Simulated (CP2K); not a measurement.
# BPH4Br− (SMILES P[BH2-]Br) at PM6

Aim: the energy difference between two shapes of BPH4Br− at PM6, from 2 runs. 

Program for the calculation: CP2K 2026.2.

3 further runs of the same task are left out: 1 that didn't finish, 2 set aside as unsound or not needed.

## 1. The structure to begin with

The species is BPH4Br− (7 atoms), meant as a singlet with charge -1. As SMILES, `P[BH2-]Br`. Geometry: relaxed at GFN2-xTB. This is one conformer, not always the lowest.

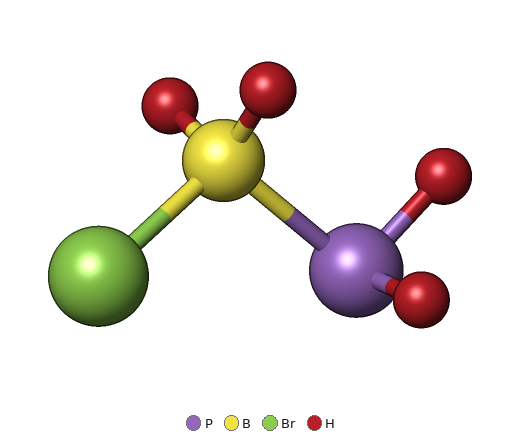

Viewed from a chosen angle; phosphorus purple, boron yellow, bromine green, hydrogen red.

## 2. Energy and gradient at PM6

Contents of molecule.pdb:

```
HETATM    1 P    MOL A   1      -1.274   0.156  -0.127  1.00  0.00           P
HETATM    2 B    MOL A   1       0.633   0.055   0.382  1.00  0.00           B
HETATM    3 Br   MOL A   1       0.864  -1.658   1.402  1.00  0.00          BR
HETATM    4 H    MOL A   1      -1.258  -0.764  -1.163  1.00  0.00           H
HETATM    5 H    MOL A   1      -1.179   1.211  -1.022  1.00  0.00           H
HETATM    6 H    MOL A   1       1.336   0.024  -0.593  1.00  0.00           H
HETATM    7 H    MOL A   1       0.878   0.975   1.121  1.00  0.00           H
END
```

Contents of job.inp:

```
&GLOBAL
 PROJECT_NAME job
 RUN_TYPE ENERGY_FORCE
 PRINT_LEVEL MEDIUM
&END

&FORCE_EVAL
 METHOD QUICKSTEP
 &DFT
  CHARGE -1
  MULTIPLICITY 1
  &QS
   METHOD PM6
   EPS_DEFAULT 1.0E-10
   &SE
    &COULOMB
     CUTOFF [angstrom] 50
     RC_RANGE [angstrom] 0
    &END
    &EXCHANGE
     CUTOFF [angstrom] 50
     RC_RANGE [angstrom] 0
    &END
   &END
  &END
  # cluster boundary conditions
  &POISSON
   PERIODIC NONE
   POISSON_SOLVER ANALYTIC
  &END
  &SCF
   SCF_GUESS ATOMIC
   EPS_SCF 1.0E-06
   MAX_SCF 150
   &DIAGONALIZATION
    ALGORITHM STANDARD
   &END
   &MIXING
    METHOD DIRECT_P_MIXING
    ALPHA 0.4
   &END
  &END
  # extra output
  &PRINT
   &MOMENTS
    PERIODIC F
    REFERENCE COM
    MAX_MOMENT 1
   &END
   &MO ON
    ENERGIES T
    OCCUPATION_NUMBERS T
    NDIGITS 6
    &EACH
     QS_SCF 0
    &END
    ADD_LAST NUMERIC
   &END
   &HIRSHFELD OFF
   &END
  &END
 &END
 &SUBSYS
  &CELL
   ABC [angstrom] 18.6 18.9 18.6
   PERIODIC NONE
  &END
  &TOPOLOGY
   COORD_FILE_NAME molecule.pdb
   COORD_FILE_FORMAT PDB
   CONN_FILE_FORMAT OFF
   &CENTER_COORDINATES
   &END
  &END
 &END
 # extra output
 &PRINT
  &FORCES ON
  &END
 &END
&END
```

On the command line:

```bash
$ OMP_NUM_THREADS=1 cp2k.psmp job.inp > job.out
```

What it wrote, shortened:

```text
CP2K| version string:                                       CP2K version 2026.2
[...]
 GLOBAL| Method name                                                        CP2K
[...]
 GLOBAL| Run type                                                   ENERGY_FORCE
[...]
                             - Atoms:                                          7
[...]
                             - Spherical basis functions:                     26
[...]
 Number of electrons:                                                         20
[...]
     1 P_Mix/Diag. 0.40E+00    0.0     0.73017191       -12.4994103021 -1.25E+01
[...]
    16 DIIS/Diag.  0.20E-06    0.0     0.00000027       -17.7286552636 -2.49E-12
  *** SCF run converged in    16 steps ***
  Core-core repulsion energy [eV]:                            708.19313969961195
  Core Hamiltonian energy [eV]:                              -762.88162316918863
  Two-electron integral energy [eV]:                         -855.46552033492446
  Electronic energy [eV]:                                   -1190.61438333665092
  Total energy [eV]:                                         -482.42124363703897
  Atomic reference energy [eV]:                               480.51187115257017
  Heat of formation [kcal/mol]:                               -44.03117899558654
[...]
 SE_DIPOLE| Moment [Debye]         -0.35298013       2.00229249       0.34162985
 SE_DIPOLE| Derivative [a.u.]       0.00000000       0.00000000       0.00000000
 ENERGY| Total FORCE_EVAL ( QS ) energy [hartree]            -17.728655263551168
 FORCES| Atomic forces [hartree/bohr]
 FORCES|   Atom     x               y               z               |f|
 FORCES|      1 -4.56334594E-02  5.15525258E-03  2.52177267E-02   5.23920126E-02
 FORCES|      2  3.39359222E-02  1.43657908E-02  7.75861768E-03   3.76592473E-02
 FORCES|      3  1.34609761E-02 -1.56555066E-02  1.13486237E-02   2.35602213E-02
 FORCES|      4 -5.57681903E-03 -3.77990365E-02 -2.70110233E-02   4.67917028E-02
 FORCES|      5 -3.85386610E-05  4.16310524E-02 -2.11498000E-02   4.66953965E-02
 FORCES|      6  8.94845996E-04 -2.53531754E-03  4.51594825E-03   5.25569910E-03
 FORCES|      7  2.95707274E-03 -5.16223511E-03 -6.80093104E-04   5.98794432E-03
 FORCES| Sum    -3.33066907E-16  3.46944695E-16 -1.24900090E-16
 FORCES| Total atomic force                                       4.96894575E-16
[...]
```

Run time: 0.88 s. Hardware: 1 thread of AMD EPYC 9R45 (Zen 5), shared host; peak memory 0.19 GiB.

## 3. The distorted shape, same level

Contents of molecule.pdb:

```
HETATM    1 P    MOL A   1      -1.283   0.213  -0.023  1.00  0.00           P
HETATM    2 B    MOL A   1       0.641   0.055   0.339  1.00  0.00           B
HETATM    3 Br   MOL A   1       0.891  -1.528   1.448  1.00  0.00          BR
HETATM    4 H    MOL A   1      -1.324  -0.762  -1.129  1.00  0.00           H
HETATM    5 H    MOL A   1      -1.059   1.267  -1.096  1.00  0.00           H
HETATM    6 H    MOL A   1       1.298   0.017  -0.592  1.00  0.00           H
HETATM    7 H    MOL A   1       0.879   1.064   1.123  1.00  0.00           H
END
```

Contents of mol.inp:

```
&GLOBAL
  PROJECT_NAME mol
  RUN_TYPE ENERGY_FORCE
  PRINT_LEVEL MEDIUM
&END GLOBAL

&FORCE_EVAL
  METHOD QS
  &DFT
    CHARGE -1
    MULTIPLICITY 1
    &QS
      METHOD PM6
      EPS_DEFAULT 1.0E-10
      &SE
        &COULOMB
          CUTOFF [angstrom] 50
          RC_RANGE [angstrom] 0
        &END COULOMB
        &EXCHANGE
          CUTOFF [angstrom] 50
          RC_RANGE [angstrom] 0
        &END EXCHANGE
      &END SE
    &END QS
    &POISSON
      PERIODIC NONE
      POISSON_SOLVER ANALYTIC
    &END POISSON
    &SCF
      SCF_GUESS ATOMIC
      EPS_SCF 1.0E-06
      MAX_SCF 150
      &DIAGONALIZATION
        ALGORITHM STANDARD
      &END DIAGONALIZATION
      &MIXING
        METHOD DIRECT_P_MIXING
        ALPHA 0.4
      &END MIXING
    &END SCF
    &PRINT
      &MOMENTS
        PERIODIC F
        REFERENCE COM
        MAX_MOMENT 1
      &END MOMENTS
      &MO ON
        ENERGIES T
        OCCUPATION_NUMBERS T
        NDIGITS 6
        &EACH
          QS_SCF 0
        &END EACH
        ADD_LAST NUMERIC
      &END MO
      &HIRSHFELD OFF
      &END HIRSHFELD
    &END PRINT
  &END DFT
  &SUBSYS
    &CELL
      ABC [angstrom] 18.6 18.8 18.6
      PERIODIC NONE
    &END CELL
    &TOPOLOGY
      COORD_FILE_NAME molecule.pdb
      COORD_FILE_FORMAT PDB
      CONN_FILE_FORMAT OFF
      &CENTER_COORDINATES
      &END CENTER_COORDINATES
    &END TOPOLOGY
  &END SUBSYS
  &PRINT
    &FORCES ON
    &END FORCES
  &END PRINT
&END FORCE_EVAL
```

On the command line:

```bash
$ OMP_NUM_THREADS=1 cp2k.psmp mol.inp > mol.out
```

What it wrote, shortened:

```text
CP2K| version string:                                       CP2K version 2026.2
[...]
 GLOBAL| Method name                                                        CP2K
[...]
 GLOBAL| Run type                                                   ENERGY_FORCE
[...]
                             - Atoms:                                          7
[...]
                             - Spherical basis functions:                     26
[...]
 Number of electrons:                                                         20
[...]
     1 P_Mix/Diag. 0.40E+00    0.0     0.70569559       -12.5858015093 -1.26E+01
[...]
    16 DIIS/Diag.  0.21E-06    0.0     0.00000050       -17.7171359488 -1.03E-11
  *** SCF run converged in    16 steps ***
  Core-core repulsion energy [eV]:                            707.12841999203840
  Core Hamiltonian energy [eV]:                              -760.07007299212057
  Two-electron integral energy [eV]:                         -858.33226828493230
  Electronic energy [eV]:                                   -1189.23620713458672
  Total energy [eV]:                                         -482.10778714254832
  Atomic reference energy [eV]:                               480.51187115257017
  Heat of formation [kcal/mol]:                               -36.80269993845453
[...]
 SE_DIPOLE| Moment [Debye]         -0.27440926       2.06116805      -0.12130631
 SE_DIPOLE| Derivative [a.u.]       0.00000000       0.00000000       0.00000000
 ENERGY| Total FORCE_EVAL ( QS ) energy [hartree]            -17.717135948836063
 FORCES| Atomic forces [hartree/bohr]
 FORCES|   Atom     x               y               z               |f|
 FORCES|      1 -3.94150097E-02  2.38772104E-02 -6.52826546E-02   7.99092558E-02
 FORCES|      2  2.06260596E-02  5.81394722E-02  5.98823679E-02   8.59740109E-02
 FORCES|      3  1.80175084E-02 -3.33800331E-02  2.21027807E-02   4.39020516E-02
 FORCES|      4 -8.58932283E-03 -5.30178270E-03  1.17855965E-02   1.55172695E-02
 FORCES|      5 -1.01688122E-02 -7.14786545E-03  2.48128974E-02   2.77520558E-02
 FORCES|      6  2.02039677E-02 -2.80859470E-03 -2.62311524E-02   3.32289313E-02
 FORCES|      7 -6.74391046E-04 -3.33784066E-02 -2.70698356E-02   4.29807960E-02
 FORCES| Sum    -1.52655666E-16 -3.40005801E-16  1.38777878E-16
 FORCES| Total atomic force                                       3.97702146E-16
[...]
```

It took 0.86 s on 1 thread of AMD EPYC 9R45 (Zen 5), shared host; peak memory 0.19 GiB.

## 4. Summary of results

At PM6:

| quantity | value |
| --- | --- |
| first shape: total energy | -17.72866 Eh |
| first shape: HOMO energy | -4.36 eV |
| first shape: heat of formation at this unrelaxed shape | -44.0 kcal/mol |
| first shape: largest force on an atom | 2.694 eV/Å |
| distorted shape: total energy | -17.71714 Eh |
| distorted shape: HOMO energy | -4.42 eV |
| distorted shape: heat of formation at this unrelaxed shape | -36.8 kcal/mol |
| distorted shape: largest force on an atom | 4.421 eV/Å |
| energy change with the atoms displaced | 0.313 eV |

In words: With the atoms displaced the energy rises by 0.31 eV (7.2 kcal/mol). The first shape isn't relaxed at this level, so the change isn't measured from a minimum. The largest force (first shape) is 2.69 eV/Å: the shape isn't a stationary point for this species at this level.
